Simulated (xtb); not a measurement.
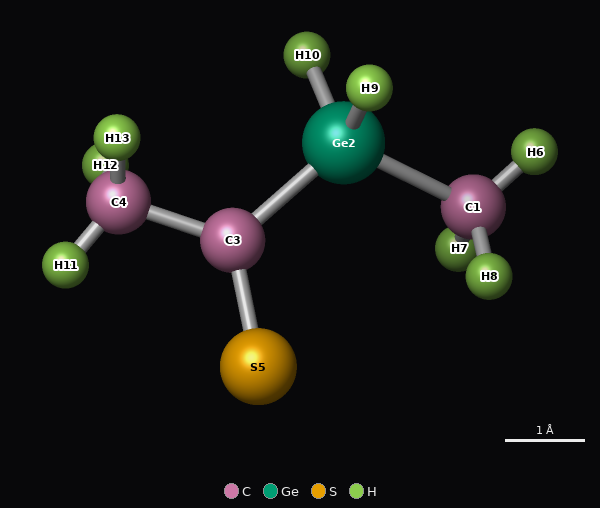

**Figure 1.** The structure as given in the input (ball-and-stick view, seen at a tilt; atoms are numbered from 1 in the order of the input). Sticks mark near contacts.

**Geometry relaxation, with input and output: C3H8GeS (part 1 of 2)**

- system: C3H8GeS
- method: GFN1-xTB (xtb 6.7.1)

## The input (geom.xyz)
```
13
C3H8GeS
C     -1.57500000     1.72749000     0.08232000
Ge     0.00719000     0.61803000     0.62977000
C      0.54229000    -0.66762000    -0.67984000
C      1.26331000    -1.95465000    -0.23225000
S      0.22482000    -0.41401000    -2.29935000
H     -1.76345000     2.48609000     0.79134000
H     -2.43272000     1.12697000    -0.18743000
H     -1.28286000     2.10946000    -0.95303000
H      1.08357000     1.47226000     0.99523000
H     -0.26157000    -0.05502000     1.92956000
H      1.47122000    -2.58619000    -1.06461000
H      0.67830000    -2.42629000     0.45110000
H      2.15171000    -1.57747000     0.35234000
```

Machine: 1 thread of Intel Xeon @ 2.70GHz, 189 GiB of memory available, shared host.

Run as:
```bash
xtb geom.xyz --gfn1 --opt crude > geom.out
```

## The program's output
```
* xtb version 6.7.1
   ID    Z sym.   atoms
    1    6 C      1, 3, 4
    2   32 Ge     2
    3   16 S      5
    4    1 H      6-13

           -------------------------------------------------
          |                Calculation Setup                |
           -------------------------------------------------

          program call               : xtb geom.xyz --gfn1 --opt crude
          coordinate file            : geom.xyz
          omp threads                :                     1

########################################################################
[WARNING] Please study the warnings concerning your input carefully
-1- prog_main_parseArguments: The use of '--gfn1' is discouraged, please use '--gfn 1' next time
########################################################################

           -------------------------------------------------
          |                 G F N 1 - x T B                 |
           -------------------------------------------------

      * Hamiltonian:
        H0-scaling (s, p, d)           1.850000    2.250000    2.000000
        zeta-weighting                 0.000000
      * Dispersion:
        s8                             2.400000
        a1                             0.630000
        a2                             5.000000
        s9                             0.000000
      * Repulsion:
        kExp                           1.500000
        rExp                           1.000000
      * Coulomb:
        alpha                          2.000000
        third order                    atomic
        anisotropic                    false
      * Halogen bond correction:
        rad-scale                      1.300000
        damping                        0.440000

          ...................................................
          :                      SETUP                      :
          :.................................................:
          :  # basis functions                  48          :
          :  # atomic orbitals                  46          :
          :  # shells                           28          :
          :  # electrons                        30          :
          :  # halogen bonds                     0          :
          :  max. iterations                   250          :
          :  Hamiltonian                  GFN1-xTB          :
          :  restarted?                      false          :
          :  GBSA solvation                  false          :
          :  PC potential                    false          :
          :  electronic temp.          300.0000000     K    :
          :  accuracy                    1.0000000          :
          :  -> integral cutoff          0.2500000E+02      :
          :  -> integral neglect         0.1000000E-07      :
          :  -> SCF convergence          0.1000000E-05 Eh   :
          :  -> wf. convergence          0.2000000E-04 e    :
          :  Broyden damping             0.4000000          :
          :  net charge                          0          :
          :  unpaired electrons                  0          :
          ...................................................

 iter      E             dE          RMSdq      gap      omega  full diag
   1    -16.0607807 -0.160608E+02  0.690E+00    2.22       0.0  T
   2    -16.0802288 -0.194480E-01  0.442E+00    1.73       1.0  T
   3    -15.9141745  0.166054E+00  0.337E+00    2.59       1.0  T
   4    -16.1293668 -0.215192E+00  0.541E-01    1.96       1.0  T
   5    -16.1322298 -0.286301E-02  0.214E-01    2.00       1.0  T
   6    -16.1335336 -0.130380E-02  0.752E-02    1.96       1.0  T
   7    -16.1336110 -0.773955E-04  0.278E-02    1.97       1.0  T
   8    -16.1336204 -0.940257E-05  0.711E-03    1.96       3.9  T
   9    -16.1336211 -0.692709E-06  0.367E-03    1.97       7.5  T
  10    -16.1336212 -0.156327E-06  0.220E-03    1.97      12.6  T
  11    -16.1336213 -0.102429E-06  0.756E-04    1.97      36.7  T
  12    -16.1336213 -0.128100E-07  0.484E-06    1.97    5734.8  T
  13    -16.1336213 -0.817124E-13  0.254E-06    1.97   10921.0  T

   *** convergence criteria satisfied after 13 iterations ***

         #    Occupation            Energy/Eh            Energy/eV
      -------------------------------------------------------------
         1        2.0000           -0.8558045             -23.2876
       ...           ...                  ...                  ...
         9        2.0000           -0.5188193             -14.1178
        10        2.0000           -0.5130918             -13.9619
        11        2.0000           -0.4756045             -12.9419
        12        2.0000           -0.4693492             -12.7716
        13        2.0000           -0.4573827             -12.4460
        14        2.0000           -0.4504047             -12.2561
        15        2.0000           -0.3970172             -10.8034 (HOMO)
        16                         -0.3247864              -8.8379 (LUMO)
        17                         -0.1929535              -5.2505
        18                         -0.1801650              -4.9025
        19                         -0.1703124              -4.6344
        20                         -0.1601371              -4.3576
       ...                                ...                  ...
        46                          0.6978713              18.9900
      -------------------------------------------------------------
                  HL-Gap            0.0722309 Eh            1.9655 eV
             Fermi-level           -0.3609018 Eh           -9.8206 eV

 SCC (total)                   0 d,  0 h,  0 min,  0.016 sec
 SCC setup                      ...        0 min,  0.000 sec (  0.819%)
 Dispersion                     ...        0 min,  0.000 sec (  0.282%)
 classical contributions        ...        0 min,  0.000 sec (  0.123%)
 integral evaluation            ...        0 min,  0.004 sec ( 22.991%)
 iterations                     ...        0 min,  0.005 sec ( 31.691%)
 molecular gradient             ...        0 min,  0.007 sec ( 43.138%)
 printout                       ...        0 min,  0.000 sec (  0.889%)

         :::::::::::::::::::::::::::::::::::::::::::::::::::::
         ::                     SUMMARY                     ::
         :::::::::::::::::::::::::::::::::::::::::::::::::::::
         :: total energy             -15.955813128610 Eh    ::
         :: gradient norm              0.141814575974 Eh/a0 ::
         :: HOMO-LUMO gap              1.965501653714 eV    ::
         ::.................................................::
         :: SCC energy               -16.133621347703 Eh    ::
         :: -> electrostatic           0.017580977840 Eh    ::
         :: repulsion energy           0.182960764001 Eh    ::
         :: dispersion energy         -0.005152544909 Eh    ::
         :: halogen bond corr.         0.000000000000 Eh    ::
         :: add. restraining           0.000000000000 Eh    ::
         :: total charge               0.000000000000 e     ::
         :::::::::::::::::::::::::::::::::::::::::::::::::::::

      -----------------------------------------------------------
     |                   =====================                   |
     |                        A N C O P T                        |
     |                   =====================                   |
     |               Approximate Normal Coordinate               |
     |                Rational Function Optimizer                |
      -----------------------------------------------------------
      -----------------------------------------------------------
     |                   =====================                   |
     |                        A N C O P T                        |
     |                   =====================                   |
     |               Approximate Normal Coordinate               |
     |                Rational Function Optimizer                |
      -----------------------------------------------------------

          ...................................................
          :                      SETUP                      :
          :.................................................:
          :   optimization level             crude          :
          :   max. optcycles                   200          :
          :   ANC micro-cycles                  20          :
          :   degrees of freedom                33          :
          :.................................................:
          :   RF solver                   davidson          :
          :   write xtbopt.log                true          :
          :   linear?                        false          :
          :   energy convergence         0.5000000E-03 Eh   :
          :   grad. convergence          0.1000000E-01 Eh/α :
          :   maxmium RF displ.          1.0000000          :
          :   Hlow (freq-cutoff)         0.1000000E-01      :
          :   Hmax (freq-cutoff)         5.0000000          :
          :   S6 in model hess.         20.0000000          :
          ...................................................

generating ANC from exact Hessian ...
Using Lindh-Hessian (1995)
 Shifting diagonal of input Hessian by    8.9632464058764967E-003
 Lowest  eigenvalues of input Hessian
    0.000000    0.000000    0.000000    0.000000    0.000000    0.000000
    0.010000    0.011485    0.011888    0.014010    0.016388    0.017668
    0.022100    0.023773    0.027830    0.030249    0.032617    0.038098
 Highest eigenvalues
    0.968059    0.992074    1.199115    1.211423    1.312254    1.455065

........................................................................
.............................. CYCLE    1 ..............................
........................................................................

 iter      E             dE          RMSdq      gap      omega  full diag
   1    -16.1336213 -0.161336E+02  0.725E-07    1.97       0.0  T
   2    -16.1336213  0.461853E-13  0.721E-07    1.97   38463.8  T
   3    -16.1336213 -0.461853E-13  0.181E-07    1.97  100000.0  T
     SCC iter.                  ...        0 min,  0.002 sec
     gradient                   ...        0 min,  0.007 sec
 * total energy  :   -15.9558131 Eh     change       -0.1527667E-12 Eh
   gradient norm :     0.1418145 Eh/α   predicted     0.0000000E+00 (-100.00%)
   displ. norm   :     0.2865363 α      lambda       -0.2465269E-01
   maximum displ.:     0.1412091 α      in ANC's #10, #17, #16, ...

........................................................................
.............................. CYCLE    2 ..............................
........................................................................

 iter      E             dE          RMSdq      gap      omega  full diag
   1    -16.1386862 -0.161387E+02  0.959E-02    2.02       0.0  T
   2    -16.1387075 -0.212977E-04  0.532E-02    2.02       1.0  T
   3    -16.1387039  0.359908E-05  0.308E-02    2.03       1.0  T
   4    -16.1387122 -0.830753E-05  0.931E-03    2.02       3.0  T
   5    -16.1387126 -0.361103E-06  0.457E-03    2.02       6.1  T
   6    -16.1387130 -0.422899E-06  0.148E-03    2.02      18.7  T
   7    -16.1387130 -0.508659E-07  0.358E-04    2.02      77.4  T
   8    -16.1387130 -0.263036E-09  0.656E-05    2.02     422.7  T
   9    -16.1387130 -0.820677E-11  0.111E-05    2.02    2505.2  T
     SCC iter.                  ...        0 min,  0.003 sec
     gradient                   ...        0 min,  0.007 sec
 * total energy  :   -15.9716469 Eh     change       -0.1583375E-01 Eh
   gradient norm :     0.0468654 Eh/α   predicted    -0.1333838E-01 ( -15.76%)
   displ. norm   :     0.1714189 α      lambda       -0.4219453E-02
   maximum displ.:     0.0914416 α      in ANC's #9, #6, #17, ...

........................................................................
.............................. CYCLE    3 ..............................
........................................................................

 iter      E             dE          RMSdq      gap      omega  full diag
   1    -16.1427763 -0.161428E+02  0.465E-02    2.07       0.0  T
   2    -16.1427809 -0.464561E-05  0.334E-02    2.06       1.0  T
   3    -16.1427856 -0.466893E-05  0.183E-02    2.07       1.5  T
   4    -16.1427859 -0.308518E-06  0.518E-03    2.07       5.4  T
   5    -16.1427864 -0.545036E-06  0.275E-03    2.07      10.1  T
   6    -16.1427866 -0.198094E-06  0.564E-04    2.07      49.2  T
   7    -16.1427866 -0.201278E-08  0.817E-05    2.07     339.6  T
   8    -16.1427866 -0.150280E-10  0.156E-05    2.07    1778.9  T
     SCC iter.                  ...        0 min,  0.003 sec
     gradient                   ...        0 min,  0.007 sec
 * total energy  :   -15.9737478 Eh     change       -0.2100916E-02 Eh
   gradient norm :     0.0053165 Eh/α   predicted    -0.2171721E-02 (   3.37%)
   displ. norm   :     0.0979522 α      lambda       -0.3125081E-03
   maximum displ.:     0.0485665 α      in ANC's #8, #7, #9, ...

........................................................................
.............................. CYCLE    4 ..............................
........................................................................

 iter      E             dE          RMSdq      gap      omega  full diag
   1    -16.1417944 -0.161418E+02  0.141E-02    2.07       0.0  T
   2    -16.1417954 -0.109327E-05  0.737E-03    2.07       3.8  T
   3    -16.1417954  0.458378E-07  0.491E-03    2.07       5.7  T
   4    -16.1417960 -0.598993E-06  0.214E-03    2.07      13.0  T
   5    -16.1417960 -0.441287E-07  0.103E-03    2.07      26.8  T
   6    -16.1417961 -0.690000E-08  0.229E-04    2.07     121.1  T
   7    -16.1417961 -0.518231E-09  0.400E-05    2.07     693.5  T
   8    -16.1417961 -0.538591E-11  0.773E-06    2.07    3586.4  T
     SCC iter.                  ...        0 min,  0.005 sec
     gradient                   ...        0 min,  0.012 sec
 * total energy  :   -15.9738433 Eh     change       -0.9545966E-04 Eh
   gradient norm :     0.0032420 Eh/α   predicted    -0.1577539E-03 (  65.26%)
   displ. norm   :     0.0354575 α      lambda       -0.6730125E-04
   maximum displ.:     0.0176782 α      in ANC's #9, #8, #6, ...

   *** GEOMETRY OPTIMIZATION CONVERGED AFTER 4 ITERATIONS ***

------------------------------------------------------------------------
 total energy gain   :        -0.0180301 Eh      -11.3141 kcal/mol
 total RMSD          :         0.1225328 a0        0.0648 Å
 total power (kW/mol):       -11.8345202 (step) -734.5993 (real)
------------------------------------------------------------------------

 ANCopt (total)                0 d,  0 h,  0 min,  0.064 sec
 optimizer setup                ...        0 min,  0.000 sec (  0.114%)
 model hessian                  ...        0 min,  0.001 sec (  1.496%)
 ANC generation                 ...        0 min,  0.000 sec (  0.385%)
 coordinate transformation      ...        0 min,  0.000 sec (  0.068%)
 single point calculation       ...        0 min,  0.062 sec ( 96.215%)
 optimization log               ...        0 min,  0.000 sec (  0.517%)
 hessian update                 ...        0 min,  0.000 sec (  0.045%)
 rational function              ...        0 min,  0.000 sec (  0.686%)

================
 final structure:
================
```

Cost: the xtb run behind this (13 atoms in its input) took 0.14 s (wall time) on one thread of Intel Xeon at 2.7 GHz. The machine was shared with other jobs.
